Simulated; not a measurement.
# SiAsH (quintet): trial inputs and their diagnosis

2 inputs are run for SiAsH (quintet) as typed; the log has to tell whether the result can be used and what must change.

The runs use an electronic-structure code, Gaussian basis; the settings change from run to run.

26 further runs of the same task are left out: 12 that didn't finish, 14 set aside as unsound or not needed. Runs told in other sessions of the task aren't counted.

### 1 The geometry

The geometry is a PBE0/def2-TZVP stationary point (not a proven minimum) of the parent state, kept for this charge and spin. No spin-orbit coupling is included. The filled d shell of As may be among the frozen orbitals whatever the setting's name suggests.

3 atoms, charge 0, spin multiplicity 5.

Atoms are counted from 1 here; the program's logs count them from 0.

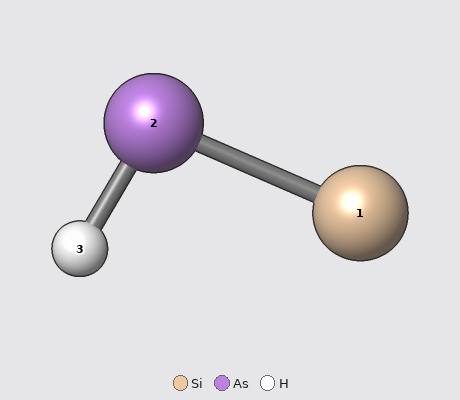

The structure; silicon light orange, arsenic purple, hydrogen white; atoms are numbered from 1 in the order of the file.

### 2 Try 1

The input, in.yaml:

```yaml
crystal:
  periodic: [false, false, false]
  atoms:
    - {symbol: Si, position_ang: [0.000000, 0.027963, 1.736186]}
    - {symbol: As, position_ang: [0.000000, -0.030497, -0.639258]}
    - {symbol: H, position_ang: [0.000000, 1.487685, -0.860592]}
basis:
  gaussian: {orbitals: STO-3G}
magnetization: {spin_polarized: false, initial_magnetization: 4}
hamiltonian: {xc: pbe}
correlation: {method: fic_mrcisd_q, electrons: outside_noble_gas, active_space: {window: {electrons: 6, orbitals: 6}}}
```

The run is started by

```
$ dft run in.yaml --threads 1 --pin off --events-out ev --progress --plain --max-ram 2393MiB
```

Log:

```text
Error: invalid value for `correlation.active_space`: it starts from restricted Hartree–Fock orbitals; set hamiltonian.xc: hf without magnetization.spin_polarized
```

Run time: 0.03 s. Hardware: 1 thread of Intel Xeon Platinum 8259CL at 2.50GHz, shared host.

**Diagnosis.** The run was refused. An active space is asked on a functional's orbitals. To mend it, start from Hartree-Fock.

### 3 Try 2

The input, in.yaml:

```yaml
crystal:
  periodic: [false, false, false]
  atoms:
    - {symbol: Si, position_ang: [0.000000, 0.027963, 1.736186]}
    - {symbol: As, position_ang: [0.000000, -0.030497, -0.639258]}
    - {symbol: H, position_ang: [0.000000, 1.487685, -0.860592]}
basis:
  gaussian: {orbitals: cc-pVDZ}
magnetization: {spin_polarized: true, initial_magnetization: 4}
correlation: {method: ccsd, electrons: outside_noble_gas}
scf: {max_iter: 3}
output: {forces: true}
```

Launched as before.

Log:

```text
Error: invalid value for `basis.gaussian`: such a run doesn't read scf.max_iter; remove what it names
```

Run time: 0.03 s. Hardware: 1 thread of Intel Xeon Platinum 8259CL at 2.50GHz, shared host.

What is wrong: The run was refused. The input holds a key that the program doesn't read here. Cure: remove it or spell it as the reference does.

### 4 Summary

```tsv
try	level	ended	cause	time
1	MRCISD+Q(6,6)/STO-3G	refused	an active space is asked on a functional's orbitals	0.03 s
2	CCSD on UHF/cc-pVDZ	refused	the input holds a key that the program doesn't read here	0.03 s
```

2 refused.
